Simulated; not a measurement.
# 1T-CoBrI monolayer: dipole of the cell against applied field, fitted and tested on a withheld row

System: 1T-CoBrI monolayer, 1 I, 1 Co and 1 Br in the cell. Cell as run: a = 3.640, b = 3.640, c = 20.761 Å, angles 90.0, 90.0, 120.0°, 3 atoms. From the study “1T-CoBrI monolayer in a perpendicular field”.

Method: plane-wave DFT, PBEsol-D3(BJ), built-in PAW; response to a field along the normal, atoms held. The program's warnings: xc potential rough in thin density. There is no gap over 0.03 eV, with or without the field. For an open d or f shell that can be the fault of a semilocal functional without a Hubbard term. Spin-orbit coupling is left out, which matters for the bands of elements this heavy.

Results; the value marked ? is withheld:

| applied field (V/Å) | dipole of the cell (e·Å) |
| --- | --- |
| -0.3 | -0.1405 |
| -0.1 | -0.0774 |
| 0 | ? |
| 0.1 | -0.0142 |
| 0.5 | 0.1130 |

Choose a law, fit it, and give the withheld dipole of the cell (applied field = 0 V/Å).

**Law.** In a weak field the induced dipole is proportional to the field, so the points should lie on a straight line whose intercept is the permanent dipole. In symbols, p = c0 + c1 F, with dipole of the cell in e·Å.

**Fit.** Least squares on 4 rows: the means are 0.05 for F and -0.029775 for the value; the sums about the means are Sxx = 0.35 and Sxy = 0.110925. So c1 = Sxy/Sxx = 0.316929 and c0 = -0.029775 − c1 × 0.05 = -0.045621.

| applied field (V/Å) | computed | fit | computed − fit |
| --- | --- | --- | --- |
| -0.3 | -0.1405 | -0.14070 | 0.00020 |
| -0.1 | -0.0774 | -0.07731 | -0.00009 |
| 0.1 | -0.0142 | -0.01393 | -0.00027 |
| 0.5 | 0.1130 | 0.11284 | 0.00016 |

The slope, 0.317 e Å²/V, is the response of the cell; times 14.40 eV Å it is a polarisability volume α of 4.56 Å³. Over the cell's area of 11.47 Å², 4πα/A = 5 Å, which in a slab model is d (1 − 1/ε).

**Prediction.** At applied field = 0 V/Å the law predicts -0.04562 e·Å. The computed value is -0.0458 e·Å, 0.00018 below the prediction (0.4 % of it). The row lies between fitted rows, so this is an interpolation. The miss is about equal to the rms residual of the fit, 0.00019.

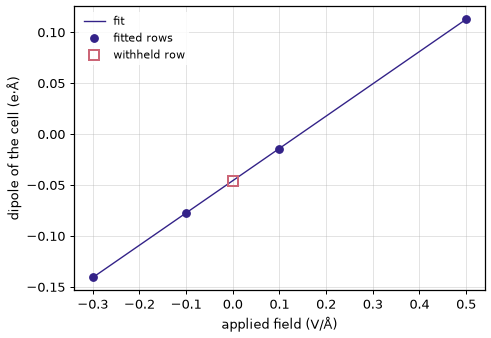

The rows, the fitted law and the withheld row.

Wall times in the study that this comes from, which may hold more runs than are used here (PBEsol-D3(BJ), spin-polarised, CoIBr, 3 atoms, k-mesh 18×18×1, cutoff 420 eV), all on 4 threads of Arm Neoverse V1, shared host:

| run | runs | wall time |
| --- | --- | --- |
| SCF, bands and DOS | 2 | 34 to 36 s each |
| SCF and bands | 3 | 27 to 29 s each |

[Hosts, paths, dates, database ids (printed as entryN), source tags and the programs' standing remarks are cut or masked in the printed files.]

[Maps of the electrostatic potential energy from the program leave out the sawtooth potential of an applied field or a dipole correction, so their vacuum need not be flat; planar profiles and work functions include it.]
